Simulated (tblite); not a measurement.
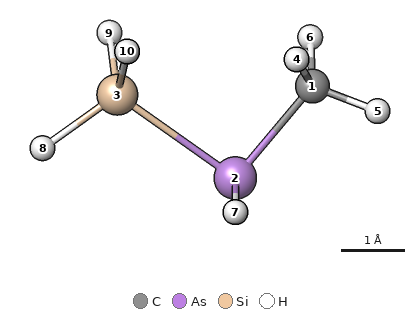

The structure as given in the input (ball-and-stick view, seen at a tilt; atoms are numbered from 1 in the order of the input). Bond lengths as drawn: As–C 1.97 Å, As–H 1.56 Å, As–Si 2.34 Å, C–H 1.10 to 1.12 Å and H–Si 1.47 to 1.48 Å.

## Run report: CH7AsSi, geometry relaxation

The run: geometry relaxation of CH7AsSi. Method and program: GFN2-xTB geometry optimisation, gas phase (tblite 0.8.0).

The input
```
{"job": {"xc": "GFN2-xTB", "basis": "xTB", "kind": "relax"}, "charge": 0, "multiplicity": 1}
C     -1.482300    -0.468700    -0.095500
As    -0.220700     0.491500    -1.266500
Si     1.584900     0.073400     0.168000
H     -1.418700    -0.079300     0.937200
H     -2.522500    -0.300500    -0.462300
H     -1.272600    -1.553200    -0.113500
H     -0.526200     1.869200    -0.592100
H      2.728500     0.907100    -0.238800
H      1.946300    -1.348500     0.091900
H      1.192200     0.413600     1.549000
```

The first line tells a small driver script what to run in tblite; the rest is the geometry in Å.

Hardware: 1 CPU thread, shared host.

Launched with:
```bash
OMP_NUM_THREADS=1 python <driver script> task.json out
```

Output
```
step      E/eV     max force
  0    -266.53215    0.723
  1    -266.56113    0.460
  2    -266.57853    0.286
  3    -266.58231    0.218
  4    -266.58769    0.217
  5    -266.58998    0.213
  6    -266.59411    0.220
  7    -266.59580    0.130
  8    -266.59717    0.138
  9    -266.59834    0.144
 10    -266.59948    0.108
 11    -266.60019    0.078
 12    -266.60071    0.085
 13    -266.60126    0.097
 14    -266.60189    0.087
 15    -266.60240    0.055
 16    -266.60273    0.052
 17    -266.60299    0.051
 18    -266.60328    0.057
 19    -266.60360    0.060
 20    -266.60390    0.056
 21    -266.60417    0.053
 22    -266.60445    0.057
 23    -266.60470    0.051
 24    -266.60489    0.036
 25    -266.60502    0.031
 26    -266.60514    0.029
 27    -266.60529    0.042
 28    -266.60548    0.048
 29    -266.60563    0.041
 30    -266.60573    0.026
 31    -266.60578    0.021
 32    -266.60583    0.021
 33    -266.60589    0.021
 34    -266.60595    0.024
 35    -266.60602    0.024
 36    -266.60608    0.022
 37    -266.60614    0.023
 38    -266.60619    0.024
 39    -266.60624    0.022
 40    -266.60627    0.017
 41    -266.60629    0.010
 42    -266.60630    0.009
 43    -266.60631    0.011
 44    -266.60633    0.011
 45    -266.60635    0.010
 46    -266.60635    0.005
 47    -266.60636    0.006
 48    -266.60636    0.006
 49    -266.60637    0.012
 50    -266.60638    0.017
 51    -266.60640    0.017
 52    -266.60641    0.009
 53    -266.60642    0.011
 54    -266.60644    0.013
 55    -266.60646    0.023
 56    -266.60649    0.032
 57    -266.60654    0.033
 58    -266.60658    0.020
 59    -266.60660    0.005
 60    -266.60660    0.002
```

Trajectory as extended XYZ (Å, eV, eV/Å), 12 frames, from step=0 to step=60
```
10
Properties=species:S:1:pos:R:3:forces:R:3 step=0 energy=-266.53215
C    -1.4823   -0.4687   -0.0955   -0.6750   0.0260   0.0860
As   -0.2207    0.4915   -1.2665    0.0630   0.4420   0.4160
Si    1.5849    0.0734    0.1680   -0.1810   0.3300  -0.2390
H    -1.4187   -0.0793    0.9372   -0.0650  -0.3710  -0.4490
H    -2.5225   -0.3005   -0.4623    0.6150  -0.2390   0.2950
H    -1.2726   -1.5532   -0.1135   -0.1500   0.4950   0.0750
H    -0.5262    1.8692   -0.5921    0.1880  -0.4900  -0.3260
H     2.7285    0.9071   -0.2388   -0.0120  -0.1320   0.1310
H     1.9463   -1.3485    0.0919    0.0430   0.0360   0.0660
H     1.1922    0.4136    1.5490    0.1750  -0.0960  -0.0540
10
Properties=species:S:1:pos:R:3:forces:R:3 step=5 energy=-266.58998
C    -1.4965   -0.4567   -0.1002   -0.1930  -0.0490   0.0770
As   -0.2227    0.5098   -1.2488    0.0010  -0.1040  -0.1640
Si    1.5715    0.0937    0.1527    0.0350   0.0500   0.0060
H    -1.4312   -0.1083    0.9294   -0.0550  -0.0210   0.0230
H    -2.5211   -0.3177   -0.4505    0.0190  -0.0090   0.0210
H    -1.2837   -1.5262   -0.1104    0.0150   0.0050  -0.0600
H    -0.5082    1.8394   -0.6153    0.0240   0.1130   0.0110
H     2.7358    0.8965   -0.2241    0.0630   0.0010   0.0340
H     1.9463   -1.3275    0.0991   -0.0010   0.0330   0.0030
H     1.2185    0.4016    1.5456    0.0920  -0.0190   0.0490
10
Properties=species:S:1:pos:R:3:forces:R:3 step=10 energy=-266.59948
C    -1.5202   -0.4603   -0.0937    0.0690   0.0300  -0.0510
As   -0.2357    0.4968   -1.2590    0.0140   0.0110   0.1070
Si    1.5742    0.1124    0.1487    0.0300  -0.0480   0.0300
H    -1.4552   -0.1224    0.9386   -0.0250  -0.0100   0.0140
H    -2.5409   -0.3242   -0.4457   -0.0520  -0.0030  -0.0100
H    -1.2877   -1.5244   -0.1264   -0.0430  -0.0360   0.0030
H    -0.4905    1.8482   -0.6350   -0.0130   0.0020  -0.0510
H     2.7600    0.8958   -0.2094   -0.0110   0.0130  -0.0080
H     1.9470   -1.3106    0.1011    0.0010   0.0170  -0.0250
H     1.2580    0.3933    1.5583    0.0300   0.0230  -0.0100
10
Properties=species:S:1:pos:R:3:forces:R:3 step=16 energy=-266.60273
C    -1.5296   -0.4622   -0.0947    0.0000   0.0000   0.0070
As   -0.2275    0.4913   -1.2404   -0.0250   0.0070  -0.0250
Si    1.5870    0.1123    0.1591   -0.0170   0.0130   0.0020
H    -1.4754   -0.1346    0.9421   -0.0030  -0.0090   0.0130
H    -2.5519   -0.3253   -0.4480    0.0170   0.0360  -0.0340
H    -1.3070   -1.5295   -0.1333   -0.0080   0.0000   0.0070
H    -0.4918    1.8598   -0.6571   -0.0100  -0.0410   0.0080
H     2.7653    0.9014   -0.2083    0.0040   0.0090  -0.0210
H     1.9520   -1.3090    0.0904    0.0230  -0.0190  -0.0010
H     1.2878    0.4004    1.5676    0.0170   0.0050   0.0450
10
Properties=species:S:1:pos:R:3:forces:R:3 step=21 energy=-266.60417
C    -1.5337   -0.4619   -0.0943   -0.0200  -0.0170   0.0040
As   -0.2264    0.4863   -1.2374    0.0280  -0.0400   0.0210
Si    1.5900    0.1134    0.1674    0.0060   0.0100  -0.0020
H    -1.4868   -0.1441    0.9467   -0.0040   0.0230  -0.0260
H    -2.5496   -0.3121   -0.4615    0.0090   0.0160   0.0110
H    -1.3219   -1.5313   -0.1334   -0.0060  -0.0020  -0.0180
H    -0.4990    1.8525   -0.6623   -0.0080   0.0030   0.0260
H     2.7640    0.9057   -0.2160   -0.0230  -0.0090  -0.0040
H     1.9623   -1.3089    0.0850    0.0010   0.0370   0.0210
H     1.3101    0.4051    1.5833    0.0160  -0.0200  -0.0320
10
Properties=species:S:1:pos:R:3:forces:R:3 step=27 energy=-266.60529
C    -1.5406   -0.4653   -0.0955    0.0240   0.0210  -0.0270
As   -0.2196    0.4753   -1.2307   -0.0380   0.0110   0.0070
Si    1.5942    0.1176    0.1721    0.0270  -0.0290   0.0090
H    -1.4969   -0.1440    0.9440    0.0070  -0.0070  -0.0070
H    -2.5501   -0.2970   -0.4699   -0.0210  -0.0110   0.0020
H    -1.3395   -1.5363   -0.1387   -0.0230  -0.0010   0.0080
H    -0.5057    1.8421   -0.6581    0.0120  -0.0120   0.0030
H     2.7599    0.9110   -0.2262    0.0090   0.0180  -0.0080
H     1.9740   -1.3013    0.0899    0.0080   0.0070   0.0140
H     1.3333    0.4024    1.5905   -0.0040   0.0030   0.0000
10
Properties=species:S:1:pos:R:3:forces:R:3 step=32 energy=-266.60583
C    -1.5453   -0.4652   -0.1002   -0.0170  -0.0070   0.0100
As   -0.2193    0.4717   -1.2282    0.0110   0.0000   0.0000
Si    1.6015    0.1171    0.1741   -0.0160   0.0040  -0.0110
H    -1.4998   -0.1448    0.9393    0.0020  -0.0050   0.0080
H    -2.5554   -0.2924   -0.4724   -0.0050   0.0070  -0.0050
H    -1.3558   -1.5384   -0.1408    0.0040  -0.0030  -0.0040
H    -0.5057    1.8356   -0.6521    0.0120   0.0040   0.0040
H     2.7596    0.9192   -0.2340   -0.0070  -0.0020   0.0040
H     1.9850   -1.2997    0.0980    0.0180  -0.0100   0.0020
H     1.3441    0.4015    1.5937   -0.0030   0.0110  -0.0070
10
Properties=species:S:1:pos:R:3:forces:R:3 step=38 energy=-266.60619
C    -1.5521   -0.4663   -0.1010    0.0080   0.0040   0.0000
As   -0.2196    0.4689   -1.2262   -0.0070  -0.0170  -0.0060
Si    1.6025    0.1135    0.1723    0.0100   0.0020   0.0080
H    -1.5022   -0.1492    0.9397   -0.0140  -0.0070  -0.0060
H    -2.5609   -0.2857   -0.4749    0.0180  -0.0010   0.0160
H    -1.3666   -1.5404   -0.1450   -0.0070   0.0120  -0.0080
H    -0.4971    1.8324   -0.6454    0.0040   0.0040   0.0040
H     2.7543    0.9237   -0.2373   -0.0020  -0.0010  -0.0050
H     2.0028   -1.2998    0.1052    0.0000   0.0040  -0.0030
H     1.3478    0.4077    1.5901   -0.0100   0.0010   0.0000
10
Properties=species:S:1:pos:R:3:forces:R:3 step=43 energy=-266.60631
C    -1.5531   -0.4661   -0.1009    0.0000   0.0000   0.0010
As   -0.2194    0.4656   -1.2257    0.0020   0.0060   0.0040
Si    1.6038    0.1129    0.1728    0.0040  -0.0020   0.0020
H    -1.5062   -0.1525    0.9405    0.0060  -0.0030   0.0080
H    -2.5609   -0.2823   -0.4736   -0.0090   0.0050  -0.0040
H    -1.3719   -1.5403   -0.1486    0.0010  -0.0060  -0.0010
H    -0.4928    1.8306   -0.6434    0.0030  -0.0070  -0.0060
H     2.7524    0.9255   -0.2401    0.0020   0.0020  -0.0030
H     2.0095   -1.2991    0.1067   -0.0040   0.0070   0.0000
H     1.3474    0.4103    1.5897   -0.0060  -0.0030  -0.0010
10
Properties=species:S:1:pos:R:3:forces:R:3 step=49 energy=-266.60637
C    -1.5538   -0.4663   -0.1002    0.0020   0.0000  -0.0010
As   -0.2188    0.4644   -1.2250    0.0030  -0.0060   0.0000
Si    1.6050    0.1134    0.1733   -0.0090   0.0050  -0.0060
H    -1.5053   -0.1556    0.9422    0.0040  -0.0020  -0.0020
H    -2.5616   -0.2794   -0.4727    0.0020   0.0020   0.0040
H    -1.3742   -1.5409   -0.1507   -0.0040   0.0000  -0.0010
H    -0.4899    1.8294   -0.6443   -0.0030   0.0040  -0.0010
H     2.7523    0.9268   -0.2418    0.0020   0.0020   0.0020
H     2.0111   -1.2977    0.1075    0.0020  -0.0060   0.0010
H     1.3441    0.4105    1.5892    0.0000   0.0000   0.0030
10
Properties=species:S:1:pos:R:3:forces:R:3 step=54 energy=-266.60644
C    -1.5530   -0.4675   -0.0998   -0.0030   0.0030   0.0000
As   -0.2182    0.4614   -1.2263   -0.0020   0.0000  -0.0030
Si    1.6043    0.1148    0.1728    0.0080  -0.0070   0.0070
H    -1.4987   -0.1620    0.9439    0.0040   0.0020   0.0000
H    -2.5605   -0.2716   -0.4679   -0.0050   0.0010   0.0050
H    -1.3825   -1.5433   -0.1548    0.0050   0.0050  -0.0070
H    -0.4880    1.8290   -0.6486   -0.0050  -0.0100  -0.0030
H     2.7515    0.9298   -0.2408   -0.0040   0.0000   0.0050
H     2.0135   -1.2960    0.1100    0.0000   0.0010  -0.0020
H     1.3404    0.4101    1.5889    0.0020   0.0040  -0.0020
10
Properties=species:S:1:pos:R:3:forces:R:3 step=60 energy=-266.60660
C    -1.5527   -0.4676   -0.0991   -0.0010  -0.0010  -0.0010
As   -0.2164    0.4527   -1.2303    0.0010   0.0000   0.0000
Si    1.6046    0.1150    0.1742   -0.0010   0.0010   0.0010
H    -1.4809   -0.1756    0.9474    0.0000   0.0000  -0.0020
H    -2.5617   -0.2528   -0.4524   -0.0010   0.0010   0.0010
H    -1.3981   -1.5450   -0.1700    0.0010   0.0000   0.0020
H    -0.4888    1.8225   -0.6608    0.0000   0.0010   0.0000
H     2.7484    0.9371   -0.2339    0.0010  -0.0020  -0.0010
H     2.0200   -1.2939    0.1138    0.0020   0.0010  -0.0010
H     1.3344    0.4123    1.5886   -0.0010   0.0000   0.0020
```

Results in brief

- outcome: converged
- total energy: −266.6066 eV
- peak memory: 0.18 GiB

Timing: the GFN2-xTB geometry optimisation behind this (10 atoms in its input) took 0.2 s on one thread of Intel Xeon Platinum 8488C. The machine was shared with other jobs.
